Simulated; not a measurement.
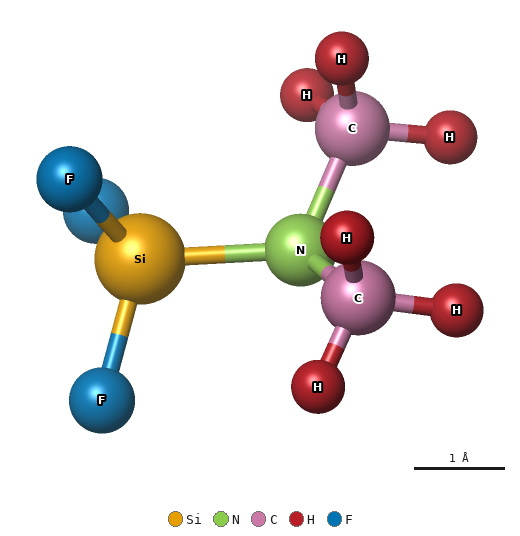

Figure 1. The input geometry (ball-and-stick view, seen at a tilt).

**C₂H₆F₃NSi: molecular dynamics (part 1 of 3)**

- system: C₂H₆F₃NSi
- method: RKS BLYP-D4/STO-3G

It belongs to a series of runs on one base structure; here: dynamics from the start.

### Output
```
Engine: dft, aarch64-unknown-linux-gnu
Functional definition: BLYP
  parameter beta = 0.0042
  parameter a = 0.04918
  parameter b = 0.132
  parameter c = 0.2533
  parameter d = 0.349
  exchange = b88_x(beta = beta)
  correlation = lyp_c(a = a, b = b, c = c, d = d)
668 factors; integrals over basis functions are off by at most 1.2e-5 eV
mean field evaluation 1: about -19427.7028 eV, gradient 3.2e1 eV
mean field evaluation 2: about -19425.6202 eV, gradient 4.2e1 eV
mean field evaluation 4: about -19431.2918 eV, gradient 2.0e0 eV
mean field evaluation 8: about -19431.1762 eV, gradient 5.6e-2 eV
mean field -19431.17620381 eV, -714.0825545658 hartree, gradient 1.9e-5 eV, S^2 0.000000; 0 other end points of the search recorded, 0 dependent functions left out
the calculation of the forces begins
reference -19431.17645808 eV, -714.0825639101 hartree; 33, 33 occupied and 12, 12 virtual orbitals, 668 factors
md step     0: t =     0.00 fs  T =   923.1 K  F+E_penalty+E_count = -19431.82796669 eV  E_kin = 1.551120 eV  (23 SCF iters)
these checks for a lower state are left out or cut short: starts, cluster_reference, orbital_swaps, neighbouring_geometries, increment
668 factors; integrals over basis functions are off by at most 1.2e-5 eV
mean field evaluation 16: about -19431.2976 eV, gradient 5.2e-1 eV
mean field -19431.16749323 eV, -714.0822344577 hartree, gradient 9.7e-6 eV, S^2 0.000000; 0 other end points of the search recorded, 0 dependent functions left out
the calculation of the forces begins
reference -19431.16774767 eV, -714.0822438084 hartree; 33, 33 occupied and 12, 12 virtual orbitals, 668 factors
md step     1: t =     0.25 fs  T =   928.6 K  F+E_penalty+E_count = -19431.81895318 eV  E_kin = 1.560333 eV  (27 SCF iters)
[... from here on the SCF iterations and repeated set-up lines of each step are left out, up to the last step ...]
md step     2: t =     0.50 fs  T =   890.2 K  F+E_penalty+E_count = -19431.79385822 eV  E_kin = 1.495881 eV  (27 SCF iters)
md step     3: t =     0.75 fs  T =   915.1 K  F+E_penalty+E_count = -19431.75518975 eV  E_kin = 1.537766 eV  (27 SCF iters)
md step     4: t =     1.00 fs  T =   898.4 K  F+E_penalty+E_count = -19431.70176970 eV  E_kin = 1.509730 eV  (27 SCF iters)
md step     5: t =     1.25 fs  T =   762.9 K  F+E_penalty+E_count = -19431.63854963 eV  E_kin = 1.281928 eV  (27 SCF iters)
md step     6: t =     1.50 fs  T =   749.9 K  F+E_penalty+E_count = -19431.57170416 eV  E_kin = 1.260175 eV  (27 SCF iters)
md step     7: t =     1.75 fs  T =   659.6 K  F+E_penalty+E_count = -19431.50329270 eV  E_kin = 1.108362 eV  (20 SCF iters)
md step     8: t =     2.00 fs  T =   709.9 K  F+E_penalty+E_count = -19431.43735881 eV  E_kin = 1.192908 eV  (20 SCF iters)
md step     9: t =     2.25 fs  T =   639.6 K  F+E_penalty+E_count = -19431.37746411 eV  E_kin = 1.074731 eV  (20 SCF iters)
md step    10: t =     2.50 fs  T =   596.1 K  F+E_penalty+E_count = -19431.33027526 eV  E_kin = 1.001740 eV  (21 SCF iters)
md step    11: t =     2.75 fs  T =   691.4 K  F+E_penalty+E_count = -19431.30036608 eV  E_kin = 1.161778 eV  (20 SCF iters)
md step    12: t =     3.00 fs  T =   680.4 K  F+E_penalty+E_count = -19431.28879071 eV  E_kin = 1.143396 eV  (20 SCF iters)
md step    13: t =     3.25 fs  T =   641.8 K  F+E_penalty+E_count = -19431.28992417 eV  E_kin = 1.078550 eV  (20 SCF iters)
md step    14: t =     3.50 fs  T =   677.8 K  F+E_penalty+E_count = -19431.30499439 eV  E_kin = 1.138881 eV  (20 SCF iters)
md step    15: t =     3.75 fs  T =   706.1 K  F+E_penalty+E_count = -19431.33001192 eV  E_kin = 1.186491 eV  (21 SCF iters)
md step    16: t =     4.00 fs  T =   651.1 K  F+E_penalty+E_count = -19431.35759550 eV  E_kin = 1.094085 eV  (21 SCF iters)
md step    17: t =     4.25 fs  T =   633.2 K  F+E_penalty+E_count = -19431.38752386 eV  E_kin = 1.064094 eV  (21 SCF iters)
md step    18: t =     4.50 fs  T =   607.9 K  F+E_penalty+E_count = -19431.41485477 eV  E_kin = 1.021541 eV  (27 SCF iters)
md step    19: t =     4.75 fs  T =   659.1 K  F+E_penalty+E_count = -19431.43615972 eV  E_kin = 1.107602 eV  (25 SCF iters)
md step    20: t =     5.00 fs  T =   677.2 K  F+E_penalty+E_count = -19431.44781043 eV  E_kin = 1.137977 eV  (27 SCF iters)
md step    21: t =     5.25 fs  T =   705.9 K  F+E_penalty+E_count = -19431.44557964 eV  E_kin = 1.186209 eV  (27 SCF iters)
md step    22: t =     5.50 fs  T =   717.9 K  F+E_penalty+E_count = -19431.43032164 eV  E_kin = 1.206425 eV  (27 SCF iters)
md step    23: t =     5.75 fs  T =   664.4 K  F+E_penalty+E_count = -19431.40263800 eV  E_kin = 1.116401 eV  (27 SCF iters)
md step    24: t =     6.00 fs  T =   607.2 K  F+E_penalty+E_count = -19431.36924429 eV  E_kin = 1.020399 eV  (27 SCF iters)
md step    25: t =     6.25 fs  T =   662.9 K  F+E_penalty+E_count = -19431.33516348 eV  E_kin = 1.113893 eV  (27 SCF iters)
md step    26: t =     6.50 fs  T =   636.9 K  F+E_penalty+E_count = -19431.29916443 eV  E_kin = 1.070244 eV  (27 SCF iters)
md step    27: t =     6.75 fs  T =   614.6 K  F+E_penalty+E_count = -19431.26532732 eV  E_kin = 1.032734 eV  (28 SCF iters)
md step    28: t =     7.00 fs  T =   641.7 K  F+E_penalty+E_count = -19431.23321608 eV  E_kin = 1.078324 eV  (21 SCF iters)
md step    29: t =     7.25 fs  T =   691.4 K  F+E_penalty+E_count = -19431.19516759 eV  E_kin = 1.161759 eV  (22 SCF iters)
md step    30: t =     7.50 fs  T =   678.8 K  F+E_penalty+E_count = -19431.15843479 eV  E_kin = 1.140597 eV  (21 SCF iters)
md step    31: t =     7.75 fs  T =   705.1 K  F+E_penalty+E_count = -19431.13226695 eV  E_kin = 1.184866 eV  (21 SCF iters)
md step    32: t =     8.00 fs  T =   757.5 K  F+E_penalty+E_count = -19431.11528588 eV  E_kin = 1.272936 eV  (21 SCF iters)
md step    33: t =     8.25 fs  T =   770.8 K  F+E_penalty+E_count = -19431.10431581 eV  E_kin = 1.295293 eV  (21 SCF iters)
md step    34: t =     8.50 fs  T =   714.4 K  F+E_penalty+E_count = -19431.10296249 eV  E_kin = 1.200395 eV  (21 SCF iters)
md step    35: t =     8.75 fs  T =   769.5 K  F+E_penalty+E_count = -19431.11025750 eV  E_kin = 1.293012 eV  (21 SCF iters)
md step    36: t =     9.00 fs  T =   800.9 K  F+E_penalty+E_count = -19431.11885431 eV  E_kin = 1.345772 eV  (20 SCF iters)
md step    37: t =     9.25 fs  T =   874.7 K  F+E_penalty+E_count = -19431.12593616 eV  E_kin = 1.469875 eV  (27 SCF iters)
md step    38: t =     9.50 fs  T =   818.7 K  F+E_penalty+E_count = -19431.12837446 eV  E_kin = 1.375657 eV  (27 SCF iters)
md step    39: t =     9.75 fs  T =   812.9 K  F+E_penalty+E_count = -19431.13297825 eV  E_kin = 1.365911 eV  (27 SCF iters)
md step    40: t =    10.00 fs  T =   789.1 K  F+E_penalty+E_count = -19431.14386447 eV  E_kin = 1.325969 eV  (25 SCF iters)
md step    41: t =    10.25 fs  T =   765.6 K  F+E_penalty+E_count = -19431.15622288 eV  E_kin = 1.286448 eV  (27 SCF iters)
md step    42: t =    10.50 fs  T =   737.0 K  F+E_penalty+E_count = -19431.16658855 eV  E_kin = 1.238392 eV  (27 SCF iters)
md step    43: t =    10.75 fs  T =   747.5 K  F+E_penalty+E_count = -19431.17435611 eV  E_kin = 1.256076 eV  (27 SCF iters)
md step    44: t =    11.00 fs  T =   824.2 K  F+E_penalty+E_count = -19431.18394573 eV  E_kin = 1.384968 eV  (27 SCF iters)
md step    45: t =    11.25 fs  T =   866.2 K  F+E_penalty+E_count = -19431.19278813 eV  E_kin = 1.455568 eV  (28 SCF iters)
md step    46: t =    11.50 fs  T =   922.7 K  F+E_penalty+E_count = -19431.19228327 eV  E_kin = 1.550464 eV  (27 SCF iters)
md step    47: t =    11.75 fs  T =   908.5 K  F+E_penalty+E_count = -19431.17985263 eV  E_kin = 1.526545 eV  (27 SCF iters)
md step    48: t =    12.00 fs  T =   864.9 K  F+E_penalty+E_count = -19431.15640113 eV  E_kin = 1.453334 eV  (27 SCF iters)
md step    49: t =    12.25 fs  T =   811.5 K  F+E_penalty+E_count = -19431.12598070 eV  E_kin = 1.363677 eV  (28 SCF iters)
md step    50: t =    12.50 fs  T =   701.3 K  F+E_penalty+E_count = -19431.09552031 eV  E_kin = 1.178380 eV  (27 SCF iters)
md step    51: t =    12.75 fs  T =   700.5 K  F+E_penalty+E_count = -19431.06775886 eV  E_kin = 1.177117 eV  (27 SCF iters)
md step    52: t =    13.00 fs  T =   669.5 K  F+E_penalty+E_count = -19431.04518585 eV  E_kin = 1.125016 eV  (27 SCF iters)
md step    53: t =    13.25 fs  T =   676.6 K  F+E_penalty+E_count = -19431.02586982 eV  E_kin = 1.136920 eV  (28 SCF iters)
md step    54: t =    13.50 fs  T =   643.5 K  F+E_penalty+E_count = -19431.01161402 eV  E_kin = 1.081257 eV  (27 SCF iters)
md step    55: t =    13.75 fs  T =   604.5 K  F+E_penalty+E_count = -19431.00903403 eV  E_kin = 1.015731 eV  (21 SCF iters)
md step    56: t =    14.00 fs  T =   576.1 K  F+E_penalty+E_count = -19431.01348139 eV  E_kin = 0.968054 eV  (20 SCF iters)
md step    57: t =    14.25 fs  T =   531.4 K  F+E_penalty+E_count = -19431.02185927 eV  E_kin = 0.892922 eV  (20 SCF iters)
md step    58: t =    14.50 fs  T =   505.8 K  F+E_penalty+E_count = -19431.03805252 eV  E_kin = 0.849898 eV  (20 SCF iters)
md step    59: t =    14.75 fs  T =   522.0 K  F+E_penalty+E_count = -19431.06328347 eV  E_kin = 0.877150 eV  (20 SCF iters)
md step    60: t =    15.00 fs  T =   599.3 K  F+E_penalty+E_count = -19431.09778501 eV  E_kin = 1.007058 eV  (25 SCF iters)
md step    61: t =    15.25 fs  T =   650.9 K  F+E_penalty+E_count = -19431.13601138 eV  E_kin = 1.093765 eV  (27 SCF iters)
md step    62: t =    15.50 fs  T =   656.9 K  F+E_penalty+E_count = -19431.17190953 eV  E_kin = 1.103886 eV  (27 SCF iters)
md step    63: t =    15.75 fs  T =   706.1 K  F+E_penalty+E_count = -19431.20832726 eV  E_kin = 1.186468 eV  (27 SCF iters)
md step    64: t =    16.00 fs  T =   661.0 K  F+E_penalty+E_count = -19431.24299000 eV  E_kin = 1.110703 eV  (27 SCF iters)
md step    65: t =    16.25 fs  T =   763.5 K  F+E_penalty+E_count = -19431.27021816 eV  E_kin = 1.282923 eV  (27 SCF iters)
md step    66: t =    16.50 fs  T =   807.5 K  F+E_penalty+E_count = -19431.29205318 eV  E_kin = 1.356964 eV  (27 SCF iters)
md step    67: t =    16.75 fs  T =   875.8 K  F+E_penalty+E_count = -19431.30711509 eV  E_kin = 1.471697 eV  (27 SCF iters)
md step    68: t =    17.00 fs  T =   866.6 K  F+E_penalty+E_count = -19431.31404021 eV  E_kin = 1.456136 eV  (27 SCF iters)
md step    69: t =    17.25 fs  T =   841.4 K  F+E_penalty+E_count = -19431.31249538 eV  E_kin = 1.413806 eV  (28 SCF iters)
md step    70: t =    17.50 fs  T =   844.8 K  F+E_penalty+E_count = -19431.29797028 eV  E_kin = 1.419656 eV  (27 SCF iters)
md step    71: t =    17.75 fs  T =   855.8 K  F+E_penalty+E_count = -19431.27190020 eV  E_kin = 1.438107 eV  (27 SCF iters)
md step    72: t =    18.00 fs  T =   858.5 K  F+E_penalty+E_count = -19431.23443057 eV  E_kin = 1.442537 eV  (27 SCF iters)
md step    73: t =    18.25 fs  T =   759.1 K  F+E_penalty+E_count = -19431.19036483 eV  E_kin = 1.275615 eV  (27 SCF iters)
md step    74: t =    18.50 fs  T =   808.5 K  F+E_penalty+E_count = -19431.14248087 eV  E_kin = 1.358618 eV  (27 SCF iters)
md step    75: t =    18.75 fs  T =   820.3 K  F+E_penalty+E_count = -19431.08914559 eV  E_kin = 1.378422 eV  (27 SCF iters)
md step    76: t =    19.00 fs  T =   820.5 K  F+E_penalty+E_count = -19431.03691464 eV  E_kin = 1.378761 eV  (27 SCF iters)
md step    77: t =    19.25 fs  T =   800.0 K  F+E_penalty+E_count = -19430.98825449 eV  E_kin = 1.344350 eV  (27 SCF iters)
md step    78: t =    19.50 fs  T =   761.6 K  F+E_penalty+E_count = -19430.93642785 eV  E_kin = 1.279839 eV  (28 SCF iters)
md step    79: t =    19.75 fs  T =   739.7 K  F+E_penalty+E_count = -19430.88106220 eV  E_kin = 1.242905 eV  (26 SCF iters)
md step    80: t =    20.00 fs  T =   727.9 K  F+E_penalty+E_count = -19430.83048868 eV  E_kin = 1.223154 eV  (20 SCF iters)
md step    81: t =    20.25 fs  T =   680.0 K  F+E_penalty+E_count = -19430.78303228 eV  E_kin = 1.142709 eV  (20 SCF iters)
md step    82: t =    20.50 fs  T =   655.9 K  F+E_penalty+E_count = -19430.74058743 eV  E_kin = 1.102109 eV  (20 SCF iters)
md step    83: t =    20.75 fs  T =   638.4 K  F+E_penalty+E_count = -19430.70637556 eV  E_kin = 1.072810 eV  (22 SCF iters)
md step    84: t =    21.00 fs  T =   633.8 K  F+E_penalty+E_count = -19430.67790663 eV  E_kin = 1.065019 eV  (22 SCF iters)
md step    85: t =    21.25 fs  T =   576.7 K  F+E_penalty+E_count = -19430.64862473 eV  E_kin = 0.969098 eV  (22 SCF iters)
md step    86: t =    21.50 fs  T =   571.9 K  F+E_penalty+E_count = -19430.61749976 eV  E_kin = 0.960994 eV  (22 SCF iters)
md step    87: t =    21.75 fs  T =   590.9 K  F+E_penalty+E_count = -19430.59277826 eV  E_kin = 0.992899 eV  (22 SCF iters)
md step    88: t =    22.00 fs  T =   582.7 K  F+E_penalty+E_count = -19430.57401074 eV  E_kin = 0.979082 eV  (22 SCF iters)
md step    89: t =    22.25 fs  T =   516.1 K  F+E_penalty+E_count = -19430.55556906 eV  E_kin = 0.867289 eV  (21 SCF iters)
md step    90: t =    22.50 fs  T =   518.5 K  F+E_penalty+E_count = -19430.53734701 eV  E_kin = 0.871332 eV  (22 SCF iters)
md step    91: t =    22.75 fs  T =   524.9 K  F+E_penalty+E_count = -19430.52524036 eV  E_kin = 0.882089 eV  (22 SCF iters)
md step    92: t =    23.00 fs  T =   549.0 K  F+E_penalty+E_count = -19430.51758219 eV  E_kin = 0.922530 eV  (22 SCF iters)
md step    93: t =    23.25 fs  T =   526.6 K  F+E_penalty+E_count = -19430.51009360 eV  E_kin = 0.884902 eV  (22 SCF iters)
md step    94: t =    23.50 fs  T =   520.2 K  F+E_penalty+E_count = -19430.50505688 eV  E_kin = 0.874207 eV  (21 SCF iters)
md step    95: t =    23.75 fs  T =   512.8 K  F+E_penalty+E_count = -19430.50356354 eV  E_kin = 0.861631 eV  (21 SCF iters)
md step    96: t =    24.00 fs  T =   568.9 K  F+E_penalty+E_count = -19430.50745927 eV  E_kin = 0.955952 eV  (22 SCF iters)
md step    97: t =    24.25 fs  T =   544.7 K  F+E_penalty+E_count = -19430.51175162 eV  E_kin = 0.915317 eV  (22 SCF iters)
md step    98: t =    24.50 fs  T =   589.6 K  F+E_penalty+E_count = -19430.52018038 eV  E_kin = 0.990670 eV  (22 SCF iters)
md step    99: t =    24.75 fs  T =   656.1 K  F+E_penalty+E_count = -19430.53392973 eV  E_kin = 1.102552 eV  (21 SCF iters)
md step   100: t =    25.00 fs  T =   670.9 K  F+E_penalty+E_count = -19430.55076562 eV  E_kin = 1.127303 eV  (21 SCF iters)
md step   101: t =    25.25 fs  T =   721.2 K  F+E_penalty+E_count = -19430.57077689 eV  E_kin = 1.211898 eV  (21 SCF iters)
md step   102: t =    25.50 fs  T =   657.7 K  F+E_penalty+E_count = -19430.59039167 eV  E_kin = 1.105258 eV  (21 SCF iters)
md step   103: t =    25.75 fs  T =   718.8 K  F+E_penalty+E_count = -19430.61130490 eV  E_kin = 1.207870 eV  (21 SCF iters)
md step   104: t =    26.00 fs  T =   739.3 K  F+E_penalty+E_count = -19430.63393642 eV  E_kin = 1.242324 eV  (26 SCF iters)
md step   105: t =    26.25 fs  T =   828.6 K  F+E_penalty+E_count = -19430.65489488 eV  E_kin = 1.392335 eV  (22 SCF iters)
md step   106: t =    26.50 fs  T =   938.6 K  F+E_penalty+E_count = -19430.67283132 eV  E_kin = 1.577277 eV  (28 SCF iters)
md step   107: t =    26.75 fs  T =   991.8 K  F+E_penalty+E_count = -19430.68849740 eV  E_kin = 1.666570 eV  (28 SCF iters)
md step   108: t =    27.00 fs  T =   936.8 K  F+E_penalty+E_count = -19430.70203197 eV  E_kin = 1.574156 eV  (28 SCF iters)
md step   109: t =    27.25 fs  T =   959.2 K  F+E_penalty+E_count = -19430.71298662 eV  E_kin = 1.611847 eV  (27 SCF iters)
md step   110: t =    27.50 fs  T =   935.3 K  F+E_penalty+E_count = -19430.71893758 eV  E_kin = 1.571692 eV  (27 SCF iters)
md step   111: t =    27.75 fs  T =   937.6 K  F+E_penalty+E_count = -19430.72616078 eV  E_kin = 1.575474 eV  (28 SCF iters)
md step   112: t =    28.00 fs  T =  1010.1 K  F+E_penalty+E_count = -19430.73939215 eV  E_kin = 1.697424 eV  (28 SCF iters)
md step   113: t =    28.25 fs  T =   969.9 K  F+E_penalty+E_count = -19430.74617252 eV  E_kin = 1.629793 eV  (27 SCF iters)
md step   114: t =    28.50 fs  T =  1005.7 K  F+E_penalty+E_count = -19430.74441258 eV  E_kin = 1.690000 eV  (29 SCF iters)
md step   115: t =    28.75 fs  T =  1017.6 K  F+E_penalty+E_count = -19430.74200647 eV  E_kin = 1.709903 eV  (29 SCF iters)
md step   116: t =    29.00 fs  T =   925.6 K  F+E_penalty+E_count = -19430.73642150 eV  E_kin = 1.555427 eV  (29 SCF iters)
md step   117: t =    29.25 fs  T =   879.5 K  F+E_penalty+E_count = -19430.73066701 eV  E_kin = 1.477978 eV  (29 SCF iters)
md step   118: t =    29.50 fs  T =   913.6 K  F+E_penalty+E_count = -19430.72972937 eV  E_kin = 1.535123 eV  (29 SCF iters)
md step   119: t =    29.75 fs  T =   950.4 K  F+E_penalty+E_count = -19430.73177566 eV  E_kin = 1.596979 eV  (27 SCF iters)
md step   120: t =    30.00 fs  T =   996.0 K  F+E_penalty+E_count = -19430.73632515 eV  E_kin = 1.673587 eV  (28 SCF iters)
md step   121: t =    30.25 fs  T =   978.6 K  F+E_penalty+E_count = -19430.74331757 eV  E_kin = 1.644431 eV  (28 SCF iters)
md step   122: t =    30.50 fs  T =  1034.7 K  F+E_penalty+E_count = -19430.75358063 eV  E_kin = 1.738655 eV  (28 SCF iters)
md step   123: t =    30.75 fs  T =  1084.0 K  F+E_penalty+E_count = -19430.75975316 eV  E_kin = 1.821544 eV  (26 SCF iters)
md step   124: t =    31.00 fs  T =  1038.2 K  F+E_penalty+E_count = -19430.75838936 eV  E_kin = 1.744523 eV  (28 SCF iters, 3 dispersion substeps)
md step   125: t =    31.25 fs  T =  1057.8 K  F+E_penalty+E_count = -19430.75863506 eV  E_kin = 1.777557 eV  (27 SCF iters, 3 dispersion substeps)
md step   126: t =    31.50 fs  T =  1048.4 K  F+E_penalty+E_count = -19430.76451161 eV  E_kin = 1.761787 eV  (28 SCF iters, 3 dispersion substeps)
md step   127: t =    31.75 fs  T =   997.0 K  F+E_penalty+E_count = -19430.77472658 eV  E_kin = 1.675300 eV  (28 SCF iters, 3 dispersion substeps)
md step   128: t =    32.00 fs  T =   954.5 K  F+E_penalty+E_count = -19430.78614040 eV  E_kin = 1.603936 eV  (28 SCF iters, 3 dispersion substeps)
md step   129: t =    32.25 fs  T =   954.2 K  F+E_penalty+E_count = -19430.79353781 eV  E_kin = 1.603429 eV  (27 SCF iters)
md step   130: t =    32.50 fs  T =  1020.8 K  F+E_penalty+E_count = -19430.79447012 eV  E_kin = 1.715408 eV  (27 SCF iters)
md step   131: t =    32.75 fs  T =   994.9 K  F+E_penalty+E_count = -19430.79163731 eV  E_kin = 1.671824 eV  (27 SCF iters)
md step   132: t =    33.00 fs  T =  1036.1 K  F+E_penalty+E_count = -19430.78783749 eV  E_kin = 1.741082 eV  (28 SCF iters)
md step   133: t =    33.25 fs  T =  1095.2 K  F+E_penalty+E_count = -19430.78547458 eV  E_kin = 1.840399 eV  (27 SCF iters)
md step   134: t =    33.50 fs  T =  1169.5 K  F+E_penalty+E_count = -19430.78549116 eV  E_kin = 1.965201 eV  (27 SCF iters, 3 dispersion substeps)
md step   135: t =    33.75 fs  T =  1219.0 K  F+E_penalty+E_count = -19430.78068867 eV  E_kin = 2.048341 eV  (28 SCF iters, 3 dispersion substeps)
md step   136: t =    34.00 fs  T =  1241.3 K  F+E_penalty+E_count = -19430.76794978 eV  E_kin = 2.085844 eV  (27 SCF iters, 3 dispersion substeps)
md step   137: t =    34.25 fs  T =  1273.1 K  F+E_penalty+E_count = -19430.74324084 eV  E_kin = 2.139279 eV  (28 SCF iters, 3 dispersion substeps)
md step   138: t =    34.50 fs  T =  1275.6 K  F+E_penalty+E_count = -19430.70526753 eV  E_kin = 2.143421 eV  (28 SCF iters, 3 dispersion substeps)
md step   139: t =    34.75 fs  T =  1404.4 K  F+E_penalty+E_count = -19430.65794909 eV  E_kin = 2.359903 eV  (27 SCF iters, 3 dispersion substeps)
md step   140: t =    35.00 fs  T =  1349.9 K  F+E_penalty+E_count = -19430.60731465 eV  E_kin = 2.268399 eV  (28 SCF iters, 3 dispersion substeps)
md step   141: t =    35.25 fs  T =  1238.5 K  F+E_penalty+E_count = -19430.55889770 eV  E_kin = 2.081082 eV  (27 SCF iters, 3 dispersion substeps)
md step   142: t =    35.50 fs  T =  1217.6 K  F+E_penalty+E_count = -19430.51496998 eV  E_kin = 2.046075 eV  (25 SCF iters, 3 dispersion substeps)
md step   143: t =    35.75 fs  T =  1149.3 K  F+E_penalty+E_count = -19430.48035938 eV  E_kin = 1.931191 eV  (28 SCF iters, 3 dispersion substeps)
md step   144: t =    36.00 fs  T =  1223.2 K  F+E_penalty+E_count = -19430.45928383 eV  E_kin = 2.055414 eV  (27 SCF iters, 3 dispersion substeps)
md step   145: t =    36.25 fs  T =  1263.7 K  F+E_penalty+E_count = -19430.44690132 eV  E_kin = 2.123502 eV  (27 SCF iters, 3 dispersion substeps)
md step   146: t =    36.50 fs  T =  1188.5 K  F+E_penalty+E_count = -19430.44233948 eV  E_kin = 1.997196 eV  (28 SCF iters, 3 dispersion substeps)
```

Run time: the BLYP-D4/STO-3G dynamics run behind this (13 atoms in its input) took 18 min on one thread of Arm Neoverse V1, with a peak memory of 0.086 GiB. Launch command: `dft run input.yaml --threads 1 --pin off --max-ram 2048MiB --backend cpu --events-out ev --progress --plain --runs-dir out`. The host was shared with other jobs. The program was a development build.
